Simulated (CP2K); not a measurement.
# CH2GeN (SMILES N#[C][GeH2]) at GFN2-xTB

What is the energy change on altering one bond length of CH2GeN at GFN2-xTB? 

Program for the calculation: CP2K 2026.2.

2 further runs of the same task are left out: 1 that didn't finish, 1 set aside as unsound or not needed. Runs told in other sessions of the task aren't counted.

### 1 The molecule

CH2GeN has 5 atoms, charge 0, and is taken as a doublet. As SMILES, `N#[C][GeH2]`. The coordinates come from a PBE0-D4/def2-TZVP relaxation.

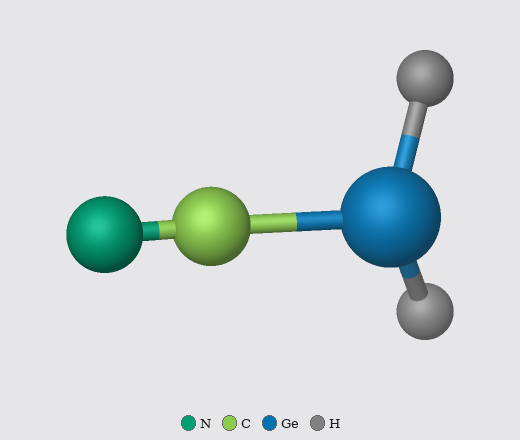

Viewed from a chosen angle; nitrogen teal, carbon green, germanium blue, hydrogen grey.

### 2 The energy at GFN2-xTB

The input, mol.inp:

```
&GLOBAL
 PROJECT mol
 RUN_TYPE ENERGY
 PRINT_LEVEL MEDIUM
&END GLOBAL
&FORCE_EVAL
 METHOD Quickstep
 &DFT
  MULTIPLICITY 2
  UKS T
  &QS
   METHOD XTB
   EPS_DEFAULT 1.0E-10
   &XTB
    GFN_TYPE TBLITE
    &TBLITE
     METHOD GFN2
    &END TBLITE
    CHECK_ATOMIC_CHARGES F
   &END XTB
  &END QS
  &POISSON
   PERIODIC NONE
   POISSON_SOLVER ANALYTIC
  &END POISSON
  &SCF
   SCF_GUESS ATOMIC
   EPS_SCF 1.0E-07
   MAX_SCF 150
   ADDED_MOS 4
   &DIAGONALIZATION
    ALGORITHM STANDARD
   &END DIAGONALIZATION
   &MIXING
    METHOD DIRECT_P_MIXING
    ALPHA 0.4
   &END MIXING
   &SMEAR ON
    METHOD FERMI_DIRAC
    ELECTRONIC_TEMPERATURE [K] 300
    FIXED_MAGNETIC_MOMENT 1.0
   &END SMEAR
  &END SCF
  &PRINT
   &MOMENTS
    PERIODIC F
    REFERENCE COM
    MAX_MOMENT 1
   &END MOMENTS
   &MO ON
    ENERGIES T
    OCCUPATION_NUMBERS T
    NDIGITS 6
    &EACH
     QS_SCF 0
    &END EACH
    ADD_LAST NUMERIC
   &END MO
   &HIRSHFELD OFF
   &END HIRSHFELD
  &END PRINT
 &END DFT
 &SUBSYS
  &CELL
   ABC 13.2 12.8 12
   PERIODIC NONE
  &END CELL
  &COORD
   N      1.590700    -1.029300     1.293200
   C      0.838400    -0.535900     0.570400
   Ge    -0.315900     0.241400    -0.740100
   H     -1.658900    -0.498000    -0.695900
   H     -0.404300     1.748400    -0.468900
  &END COORD
  &TOPOLOGY
   &CENTER_COORDINATES
   &END CENTER_COORDINATES
  &END TOPOLOGY
 &END SUBSYS
&END FORCE_EVAL
```

Command:

```console
$ OMP_NUM_THREADS=1 cp2k.psmp -i mol.inp -o mol.out
```

The log of the run:

```text
CP2K| version string:                                       CP2K version 2026.2
[...]
 GLOBAL| Method name                                                        CP2K
[...]
 GLOBAL| Run type                                                         ENERGY
[...]
                             - Atoms:                                          5
[...]
                             - Spherical basis functions:                     19
[...]
 Number of electrons:                                                          8
[...]
  *** SCF run converged in    21 steps ***
[...]
  Fermi energy:                                                -0.33252609027616
[...]
 TB_DIPOLE| Moment [Debye]         -1.50874458       0.99651413      -1.51942415
 TB_DIPOLE| Derivative [a.u.]       0.00000000       0.00000000       0.00000000
[...]
 ENERGY| Total FORCE_EVAL ( QS ) energy [hartree]             -7.899926564270968
[...]
```

Run time: 1.1 s. Hardware: 1 thread of AMD EPYC 7B13 (Zen 3), shared host; peak memory 0.18 GiB.

### 3 The distorted shape at the same level

The input, mol.inp:

```
&FORCE_EVAL
  METHOD QUICKSTEP
  &DFT
    CHARGE 0
    MULTIPLICITY 2
    UKS T
    &QS
      METHOD XTB
      EPS_DEFAULT 1.0E-10
      &XTB
        GFN_TYPE TBLITE
        &TBLITE
          METHOD GFN2
        &END TBLITE
        CHECK_ATOMIC_CHARGES F
      &END XTB
    &END QS
    &POISSON
      PERIODIC NONE
      POISSON_SOLVER ANALYTIC
    &END POISSON
    &SCF
      SCF_GUESS ATOMIC
      EPS_SCF 1.0E-07
      MAX_SCF 150
      ADDED_MOS 4
      &DIAGONALIZATION
        ALGORITHM STANDARD
      &END DIAGONALIZATION
      &MIXING
        METHOD DIRECT_P_MIXING
        ALPHA 0.4
      &END MIXING
      &SMEAR ON
        METHOD FERMI_DIRAC
        ELECTRONIC_TEMPERATURE [K] 300
        FIXED_MAGNETIC_MOMENT 1.0
      &END SMEAR
    &END SCF
    &PRINT
      &MOMENTS
        PERIODIC F
        REFERENCE COM
        MAX_MOMENT 1
      &END MOMENTS
      &MO ON
        ENERGIES T
        OCCUPATION_NUMBERS T
        NDIGITS 6
        &EACH
          QS_SCF 0
        &END EACH
        ADD_LAST NUMERIC
      &END MO
      &HIRSHFELD OFF
      &END HIRSHFELD
    &END PRINT
  &END DFT
  ! atoms, cell and kinds
  &SUBSYS
    ! box in angstrom
    &CELL
      ABC [angstrom] 13.9 12.8 12
      PERIODIC NONE
    &END CELL
    &COORD
      N      2.262210    -0.659595     1.271100
      C      1.509910    -0.166195     0.548300
      Ge     0.355610     0.611105    -0.762200
      H     -1.658900    -0.498000    -0.695900
      H      0.267210     2.118105    -0.491000
    &END COORD
    &TOPOLOGY
      &CENTER_COORDINATES
      &END CENTER_COORDINATES
    &END TOPOLOGY
  &END SUBSYS
&END FORCE_EVAL

&GLOBAL
  PROJECT_NAME mol
  RUN_TYPE ENERGY
  PRINT_LEVEL MEDIUM
&END GLOBAL
```

Command:

```console
$ OMP_NUM_THREADS=1 cp2k.psmp mol.inp > mol.out
```

The log of the run:

```text
CP2K| version string:                                       CP2K version 2026.2
[...]
 GLOBAL| Method name                                                        CP2K
[...]
 GLOBAL| Run type                                                         ENERGY
[...]
                             - Atoms:                                          5
[...]
                             - Spherical basis functions:                     19
[...]
 Number of electrons:                                                          8
[...]
  *** SCF run converged in    22 steps ***
[...]
  Fermi energy:                                                -0.35917454425328
[...]
 TB_DIPOLE| Moment [Debye]         -0.69127864       1.14166205      -1.58380592
 TB_DIPOLE| Derivative [a.u.]       0.00000000       0.00000000       0.00000000
[...]
 ENERGY| Total FORCE_EVAL ( QS ) energy [hartree]             -7.869625599212054
[...]
```

It took 1.1 s on 1 thread of AMD EPYC 7B13 (Zen 3), shared host; peak memory 0.18 GiB.

### 4 Outcome

Level: GFN2-xTB.

| quantity | value |
| --- | --- |
| first shape: total energy | -7.89993 Eh |
| first shape: dipole moment (from atomic charges alone) | 2.36 D |
| first shape: HOMO energy (highest over α and β) | -9.90 eV |
| first shape: LUMO energy (lowest over α and β) | -9.45 eV |
| first shape: dispersion energy | -5.58 kJ/mol |
| distorted shape: total energy | -7.86963 Eh |
| distorted shape: dipole moment (from atomic charges alone) | 2.07 D |
| distorted shape: HOMO energy (highest over α and β) | -10.40 eV |
| distorted shape: LUMO energy (lowest over α and β) | -9.69 eV |
| distorted shape: dispersion energy | -6.82 kJ/mol |
| energy change with the Ge3–H4 bond stretched from 1.534 to 2.301 Å | 0.825 eV |

In words: With the Ge3–H4 bond stretched from 1.534 to 2.301 Å the energy rises by 0.82 eV (79.6 kJ/mol). The first shape isn't relaxed at this level, so the change isn't measured from a minimum. The dipole (first shape) comes from point charges on the atoms alone, without atomic dipoles, so it is partial. The dipole (distorted shape) comes from point charges on the atoms alone, without atomic dipoles, so it is partial.
